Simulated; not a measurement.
**TiCl₂: geometry relaxation (part 1 of 3)**

TiCl₂ (P4₂/mnm, 6 atoms in the cell), computed with DFT PBEsol, scalar-relativistic, plane waves, PAW, spin-polarised.

The structure was built on a prototype by a generator; it need not be a known phase. Figures and captions count atoms from 1; the log counts them from 0 in places.

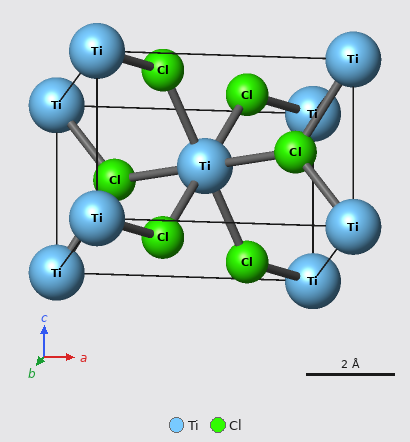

Figure 1. The structure as given in the input (ball-and-stick view of the cell of the calculation, seen at an oblique angle). An atom can appear more than once, as a periodic image.

**Input file**
```yaml
crystal:
  lattice:
    - [5.8985, 0.0, 0.0]
    - [0.0, 5.8985, 0.0]
    - [0.0, 0.0, 3.89301]
  atoms:
    - { symbol: Ti, position: [0.0, 0.0, 0.0], spin: 1.65 }
    - { symbol: Ti, position: [0.5, 0.5, 0.5], spin: 1.65 }
    - { symbol: Cl, position: [0.305, 0.305, 0.0] }
    - { symbol: Cl, position: [0.695, 0.695, 0.0] }
    - { symbol: Cl, position: [0.805, 0.195, 0.5] }
    - { symbol: Cl, position: [0.195, 0.805, 0.5] }
basis:
  ecutwfc: 420
kpoints:
  mp_grid: { grid: [6, 6, 10] }
hamiltonian:
  xc: pbesol
scf:
  occupations: { method: gaussian, width: 0.1 }
output:
  forces: true
  stress: true
  eigenvalues: true
  populations: true
  write_density: true
  write_potential: true
  elf: true
  volumetric_format: npy
magnetization:
  spin_polarized: true
relax:
  adjacent_minimum: "off"
  f_tol: 0.01
  max_steps: 80
  cell: { stress_tol: 0.05 }
```

Run on 1 thread of Intel Xeon (Sapphire Rapids), 192 GiB of memory available, shared host.

Run as:
```bash
dft run input.yaml --threads 1 --pin off --max-ram 2560MiB --backend cpu --events-out ev --progress --plain --runs-dir out
```

**The program's output**
```
Engine: dft, x86_64-unknown-linux-gnu
Pseudopotentials: kind: paw
Pseudopotential: Ti, paw, valence charge 12, recommended cutoff 420 eV (normal), Ti.paw
Pseudopotential: Cl, paw, valence charge 7, recommended cutoff 420 eV (normal), Cl.paw
Functional definition: PBEsol
  exchange = pbesol_x
  correlation = pbesol_c
Crystal: 6 atoms, lattice volume = 135.447 Å³
Basis set: ecut = 420 eV, 2625 PW (Γ), exchange–correlation on 80×80×54 points (8 copies of the dense FFT grid, shifted against one another)
Bands: 34, of which v1, the nominal top of the filled ones, is band 26 counted from 1 (25 counted from 0)
Symmetry: 16 space group operations
Space group: P42/mnm (ITA 136), of the structure as read, at distance tolerance 5.1e-5 Å
Magnetic group: BNS 136.495 (UNI 1155), of the structure as read, at distance tolerance 5.1e-5 Å
k-points: 60 of 360
Non-local potential: Ti, projectors of the file, l = 0: 3, l = 1: 2, l = 2: 3, l = 3: 1
Non-local potential: Cl, projectors of the file, l = 0: 2, l = 1: 2, l = 2: 2
PAW form: soft (Blöchl's): semilocal exchange-correlation on the pseudo side does not see the compensation charge
PAW frozen core: Ti, regenerated for the run's functional, and the local potential with it (the file was generated under x = pbe(κ = 0.804, μ = 0.2195149727645171), c = pbe(β = 0.06672455060314922))
PAW frozen core: Cl, regenerated for the run's functional, and the local potential with it (the file was generated under x = pbe(κ = 0.804, μ = 0.2195149727645171), c = pbe(β = 0.06672455060314922))
PAW one-centre angular grid: Ti, 590 points (default); XC on 64 Gauss nodes
PAW one-centre angular grid: Cl, 110 points (default); XC on 64 Gauss nodes
Initial density: superposition of atomic densities (chi_scale 0.1, normalization cell, long waves kept (reshape's long-wave potential 0.00 eV rms))
Starting moments: Σ|m| = 3.3 μB on 2 of 6 sites
Initial wavefunctions: pseudopotential atomic-orbital guess
Functional: x = pbesol(κ = 0.804, μ = 0.12345679012345678), c = pbesol(β = 0.046)
SCF iter   1: F=—  HF=-9200.501893 eV  |F-HF|=—  |Δ(HF+E_count)|=         —  Δρ=6.35e-2 (↑6.35e-2 ↓3.00e-2)  dr2=1.69e1  dr2_m=5.70e-1  M=4.000 μB ∫|m|=4.128 μB  β_m=0.30  ethr=3.10e-3  ⟨swp⟩=6.4  Hψ=16947  notcnv=0
Mixer restart at iter 1: flushing history
preconditioner: auto → Kerker (q_TF=auto, 2.326 Å⁻¹)  [metal: Δε(μ)=0.006 eV  Ē_g=7.352 eV  σ=0.100 eV  W_gap=0.04  n_scr=30 (ndim 8)  ℏωp=19.1 eV  f_vac=0.005  D(μ)=5.21/eV (n_scr^D=38)]
spin=Collinear: Kerker preconditioning applied to the charge; magnetization (m = ρ↑ − ρ↓) channel mixes plain (no charge-response kernel on spin).
SCF iter   2: F=—  HF=-9200.006974 eV  |F-HF|=—  |Δ(HF+E_count)|=   4.95e-1  Δρ=3.55e-2 (↑3.55e-2 ↓1.76e-2)  dr2=6.24e0  dr2_m=1.90e-1  M=4.000 μB ∫|m|=4.150 μB  β_m=0.48  ethr=3.10e-3  ⟨swp⟩=3.0  Hψ=9435  notcnv=0  defer=160
SCF iter   3: F=—  HF=-9199.137743 eV  |F-HF|=—  |Δ(HF+E_count)|=   8.69e-1  Δρ=9.14e-3 (↑9.14e-3 ↓6.75e-3)  dr2=5.07e-1  dr2_m=1.71e-2  M=4.000 μB ∫|m|=4.174 μB  β_m=0.74  ethr=3.10e-3  ⟨swp⟩=3.1  Hψ=9548  notcnv=0  defer=163
SCF iter   4: F=—  HF=-9199.006449 eV  |F-HF|=—  |Δ(HF+E_count)|=   1.31e-1  Δρ=4.11e-3 (↑4.11e-3 ↓2.59e-3)  dr2=7.42e-2  dr2_m=2.02e-3  M=4.000 μB ∫|m|=4.184 μB  β_m=0.87  ethr=9.74e-4  ⟨swp⟩=3.6  Hψ=8657  notcnv=0  defer=167
SCF iter   5: F=—  HF=-9199.024321 eV  |F-HF|=—  |Δ(HF+E_count)|=         —  Δρ=1.28e-3 (↑1.28e-3 ↓8.53e-4)  dr2=1.01e-2  dr2_m=4.16e-4  M=4.000 μB ∫|m|=4.185 μB  β_m=0.87  ethr=1.43e-4  ⟨swp⟩=2.5  Hψ=7720  notcnv=0  defer=167
Mixer restart at iter 5: flushing history
SCF iter   6: F=—  HF=-9199.027037 eV  |F-HF|=—  |Δ(HF+E_count)|=   2.72e-3  Δρ=6.36e-4 (↑6.36e-4 ↓5.12e-4)  dr2=4.13e-3  dr2_m=4.84e-5  M=4.000 μB ∫|m|=4.180 μB  β_m=0.93  ethr=1.95e-5  ⟨swp⟩=1.9  Hψ=5098  notcnv=0  defer=167
SCF iter   7: F=—  HF=-9199.028675 eV  |F-HF|=—  |Δ(HF+E_count)|=   1.64e-3  Δρ=3.03e-4 (↑3.03e-4 ↓2.34e-4)  dr2=9.07e-4  dr2_m=6.53e-6  M=4.000 μB ∫|m|=4.178 μB  β_m=0.95  ethr=7.93e-6  ⟨swp⟩=2.5  Hψ=6855  notcnv=0  defer=167
SCF iter   8: F=—  HF=-9199.029088 eV  |F-HF|=—  |Δ(HF+E_count)|=   4.13e-4  Δρ=1.83e-4 (↑1.83e-4 ↓6.36e-5)  dr2=7.65e-5  dr2_m=6.31e-6  M=4.000 μB ∫|m|=4.175 μB  β_m=0.98  ethr=1.74e-6  ⟨swp⟩=2.4  Hψ=7278  notcnv=0  defer=167
SCF iter   9: F=—  HF=-9199.029074 eV  |F-HF|=—  |Δ(HF+E_count)|=   1.36e-5  Δρ=3.51e-5 (↑3.51e-5 ↓2.25e-5)  dr2=4.96e-6  dr2_m=3.08e-7  M=4.000 μB ∫|m|=4.176 μB  β_m=0.99  ethr=1.47e-7  ⟨swp⟩=2.1  Hψ=6787  notcnv=0  defer=167
SCF iter  10: F=—  HF=-9199.029080 eV  |F-HF|=—  |Δ(HF+E_count)|=   5.96e-6  Δρ=1.30e-5 (↑1.30e-5 ↓8.80e-6)  dr2=7.76e-7  dr2_m=2.52e-8  M=4.000 μB ∫|m|=4.176 μB  β_m=0.99  ethr=9.53e-9  ⟨swp⟩=2.0  Hψ=5653  notcnv=0  defer=167
SCF iter  11: F=—  HF=-9199.029081 eV  |F-HF|=—  |Δ(HF+E_count)|=   9.77e-7  Δρ=1.92e-6 (↑1.92e-6 ↓1.64e-6)  dr2=1.72e-8  dr2_m=5.78e-10  M=4.000 μB ∫|m|=4.176 μB  β_m=1.00  ethr=1.49e-9  ⟨swp⟩=2.0  Hψ=6231  notcnv=0  defer=167
SCF iter  12: F=-9199.029081 eV  HF=-9199.029081 eV  |F-HF|=1.41e-9  |Δ(HF+E_count)|=   1.71e-8  Δρ=1.43e-6 (↑1.43e-6 ↓5.08e-7)  dr2=2.28e-9  dr2_m=5.80e-10  M=4.000 μB ∫|m|=4.176 μB  ethr=3.30e-11  ⟨swp⟩=8.7  Hψ=24462  notcnv=0
SCF 1 converged in 12 iterations: F = -9199.029081 eV  dr2 = 2.28e-9
  greatest PAW one-centre occupation: 0.999 electrons in one spin orbital (limit 2), on the Ti atom at site 0 (counted from 0), in its partial waves of l = 0
relax step   1: F+E_penalty+E_count = -9199.02908131 eV  Δ(F+E_penalty+E_count) = +0.000e0 eV  max|allowed force component| = 6.802e-2 eV/Å  Δτ_max = 0.0000 Å  P = -4.071 GPa  Ω = 135.447 Å³  (12 SCF iters, dr2 threshold 1.00e-7 eV, accepted)
Crystal: 6 atoms, lattice volume = 126.466 Å³
Basis set: ecut = 420 eV, 2465 PW (Γ), exchange–correlation on 80×80×54 points (8 copies of the dense FFT grid, shifted against one another)
Initial density: handed on by an earlier stage of this run
Starting moments: Σ|m| = 3.3 μB on 2 of 6 sites; this step starts from the density that it was given
Initial wavefunctions: those handed on with the density
iter 1 solved again at ethr=1.28e-4 eV; its pass at ethr=3.10e-3 eV (dr2=6.65e-2 eV) is discarded
SCF iter   1: F=—  HF=-9199.192104 eV  |F-HF|=—  |Δ(HF+E_count)|=         —  Δρ=3.45e-3 (↑3.45e-3 ↓2.95e-3)  dr2=6.57e-2  dr2_m=3.42e-3  M=4.000 μB ∫|m|=4.132 μB  β_m=0.30  ethr=1.28e-4  ⟨swp⟩=1.0  Hψ=19456  notcnv=0
preconditioner: auto → Kerker (q_TF=auto, 2.353 Å⁻¹)  [metal: Δε(μ)=0.010 eV  Ē_g=9.291 eV  σ=0.100 eV  W_gap=0.06  n_scr=30 (ndim 8)  ℏωp=19.8 eV  f_vac=0.027  D(μ)=5.48/eV (n_scr^D=46)]
spin=Collinear: Kerker preconditioning applied to the charge; magnetization (m = ρ↑ − ρ↓) channel mixes plain (no charge-response kernel on spin).
SCF iter   2: F=—  HF=-9199.200391 eV  |F-HF|=—  |Δ(HF+E_count)|=   8.29e-3  Δρ=2.76e-3 (↑2.76e-3 ↓2.24e-3)  dr2=3.70e-2  dr2_m=2.62e-3  M=4.000 μB ∫|m|=4.130 μB  β_m=0.65  ethr=1.26e-4  ⟨swp⟩=2.0  Hψ=5075  notcnv=0
SCF iter   3: F=—  HF=-9199.200267 eV  |F-HF|=—  |Δ(HF+E_count)|=   1.24e-4  Δρ=8.97e-4 (↑8.97e-4 ↓5.07e-4)  dr2=3.01e-3  dr2_m=2.03e-4  M=4.000 μB ∫|m|=4.128 μB  β_m=0.77  ethr=7.11e-5  ⟨swp⟩=2.7  Hψ=6866  notcnv=0
SCF iter   4: F=—  HF=-9199.200509 eV  |F-HF|=—  |Δ(HF+E_count)|=   2.42e-4  Δρ=3.54e-4 (↑3.54e-4 ↓2.48e-4)  dr2=5.17e-4  dr2_m=2.16e-5  M=4.000 μB ∫|m|=4.128 μB  β_m=0.89  ethr=5.80e-6  ⟨swp⟩=2.2  Hψ=6693  notcnv=0
SCF iter   5: F=—  HF=-9199.200827 eV  |F-HF|=—  |Δ(HF+E_count)|=   3.17e-4  Δρ=1.29e-4 (↑1.29e-4 ↓7.29e-5)  dr2=5.61e-5  dr2_m=2.93e-6  M=4.000 μB ∫|m|=4.127 μB  β_m=0.94  ethr=9.94e-7  ⟨swp⟩=2.1  Hψ=6746  notcnv=0
SCF iter   6: F=—  HF=-9199.200885 eV  |F-HF|=—  |Δ(HF+E_count)|=   5.86e-5  Δρ=5.06e-5 (↑5.06e-5 ↓2.47e-5)  dr2=6.68e-6  dr2_m=5.62e-7  M=4.000 μB ∫|m|=4.126 μB  β_m=0.97  ethr=1.08e-7  ⟨swp⟩=2.2  Hψ=6079  notcnv=0
SCF iter   7: F=—  HF=-9199.200893 eV  |F-HF|=—  |Δ(HF+E_count)|=   7.53e-6  Δρ=1.65e-5 (↑1.65e-5 ↓9.24e-6)  dr2=1.21e-6  dr2_m=4.47e-8  M=4.000 μB ∫|m|=4.126 μB  β_m=0.99  ethr=1.29e-8  ⟨swp⟩=2.1  Hψ=6421  notcnv=0
SCF iter   8: F=-9199.200894 eV  HF=-9199.200894 eV  |F-HF|=4.70e-8  |Δ(HF+E_count)|=   8.11e-7  Δρ=7.58e-6 (↑7.58e-6 ↓2.96e-6)  dr2=1.12e-7  dr2_m=1.33e-8  M=4.000 μB ∫|m|=4.126 μB  ethr=1.15e-9  ⟨swp⟩=6.6  Hψ=25857  notcnv=0
SCF 2 converged in 8 iterations: F = -9199.200894 eV  dr2 = 1.12e-7
  greatest PAW one-centre occupation: 0.999 electrons in one spin orbital (limit 2), on the Ti atom at site 1 (counted from 0), in its partial waves of l = 0
relax step   2: F+E_penalty+E_count = -9199.20089366 eV  Δ(F+E_penalty+E_count) = -1.718e-1 eV  max|allowed force component| = 3.613e-2 eV/Å  Δτ_max = 0.0375 Å  P = -0.779 GPa  Ω = 126.466 Å³  energy of the carried Pulay correction = +3.785e-4 eV  (8 SCF iters, dr2 threshold 6.00e-7 eV, accepted)
Crystal: 6 atoms, lattice volume = 123.174 Å³
Basis set: ecut = 420 eV, 2407 PW (Γ), exchange–correlation on 80×80×54 points (8 copies of the dense FFT grid, shifted against one another)
iter 1 solved again at ethr=2.63e-5 eV; its pass at ethr=3.10e-3 eV (dr2=1.37e-2 eV) is discarded
SCF iter   1: F=—  HF=-9199.234407 eV  |F-HF|=—  |Δ(HF+E_count)|=         —  Δρ=4.40e-3 (↑4.40e-3 ↓2.19e-3)  dr2=1.41e-2  dr2_m=6.71e-3  M=3.979 μB ∫|m|=4.078 μB  β_m=0.65  ethr=2.63e-5  ⟨swp⟩=2.0  Hψ=21390  notcnv=0
preconditioner: auto → Kerker (q_TF=auto, 2.174 Å⁻¹)  [metal: Δε(μ)=0.021 eV  Ē_g=9.447 eV  σ=0.100 eV  W_gap=0.12  n_scr=22 (ndim 8)  ℏωp=20.1 eV  f_vac=0.035  D(μ)=3.52/eV (n_scr^D=22)]
spin=Collinear: Kerker preconditioning applied to the charge; magnetization (m = ρ↑ − ρ↓) channel mixes plain (no charge-response kernel on spin).
SCF iter   2: F=—  HF=-9199.243864 eV  |F-HF|=—  |Δ(HF+E_count)|=   9.46e-3  Δρ=2.04e-3 (↑2.04e-3 ↓8.81e-4)  dr2=3.44e-3  dr2_m=1.39e-3  M=3.983 μB ∫|m|=4.082 μB  β_m=0.65  ethr=2.63e-5  ⟨swp⟩=2.3  Hψ=6780  notcnv=0
SCF iter   3: F=—  HF=-9199.247370 eV  |F-HF|=—  |Δ(HF+E_count)|=   3.51e-3  Δρ=4.25e-4 (↑4.25e-4 ↓2.26e-4)  dr2=5.55e-4  dr2_m=3.82e-5  M=3.985 μB ∫|m|=4.083 μB  β_m=0.82  ethr=6.61e-6  ⟨swp⟩=2.2  Hψ=6720  notcnv=0
SCF iter   4: F=—  HF=-9199.247298 eV  |F-HF|=—  |Δ(HF+E_count)|=   7.25e-5  Δρ=8.75e-5 (↑8.75e-5 ↓7.38e-5)  dr2=5.19e-5  dr2_m=1.30e-6  M=3.985 μB ∫|m|=4.083 μB  β_m=0.91  ethr=1.07e-6  ⟨swp⟩=2.4  Hψ=6731  notcnv=0
SCF iter   5: F=—  HF=-9199.247340 eV  |F-HF|=—  |Δ(HF+E_count)|=   4.23e-5  Δρ=5.23e-5 (↑5.23e-5 ↓3.37e-5)  dr2=1.29e-5  dr2_m=2.78e-7  M=3.985 μB ∫|m|=4.082 μB  β_m=0.96  ethr=9.97e-8  ⟨swp⟩=2.6  Hψ=6651  notcnv=0
SCF iter   6: F=—  HF=-9199.247353 eV  |F-HF|=—  |Δ(HF+E_count)|=   1.27e-5  Δρ=2.44e-5 (↑2.44e-5 ↓1.39e-5)  dr2=1.46e-6  dr2_m=1.37e-7  M=3.985 μB ∫|m|=4.082 μB  β_m=0.98  ethr=2.49e-8  ⟨swp⟩=2.0  Hψ=7259  notcnv=0
SCF iter   7: F=—  HF=-9199.247354 eV  |F-HF|=—  |Δ(HF+E_count)|=   1.40e-6  Δρ=6.94e-6 (↑6.94e-6 ↓4.09e-6)  dr2=2.14e-7  dr2_m=5.89e-9  M=3.985 μB ∫|m|=4.082 μB  β_m=0.99  ethr=2.81e-9  ⟨swp⟩=2.5  Hψ=6584  notcnv=0
SCF iter   8: F=-9199.247355 eV  HF=-9199.247355 eV  |F-HF|=1.09e-8  |Δ(HF+E_count)|=   2.51e-7  Δρ=2.10e-6 (↑2.10e-6 ↓1.83e-6)  dr2=3.37e-8  dr2_m=1.69e-10  M=3.985 μB ∫|m|=4.082 μB  ethr=4.12e-10  ⟨swp⟩=6.0  Hψ=24978  notcnv=0
SCF 3 converged in 8 iterations: F = -9199.247355 eV  dr2 = 3.37e-8
relax step   3: F+E_penalty+E_count = -9199.24735455 eV  Δ(F+E_penalty+E_count) = -4.646e-2 eV  max|allowed force component| = 7.898e-2 eV/Å  Δτ_max = 0.0544 Å  P = +0.495 GPa  Ω = 123.174 Å³  energy of the carried Pulay correction = +5.238e-4 eV  (8 SCF iters, dr2 threshold 6.00e-7 eV, accepted)
Crystal: 6 atoms, lattice volume = 123.266 Å³
Basis set: ecut = 420 eV, 2395 PW (Γ), exchange–correlation on 80×80×54 points (8 copies of the dense FFT grid, shifted against one another)
iter 1 solved again at ethr=1.57e-5 eV; its pass at ethr=3.10e-3 eV (dr2=8.18e-3 eV) is discarded
```
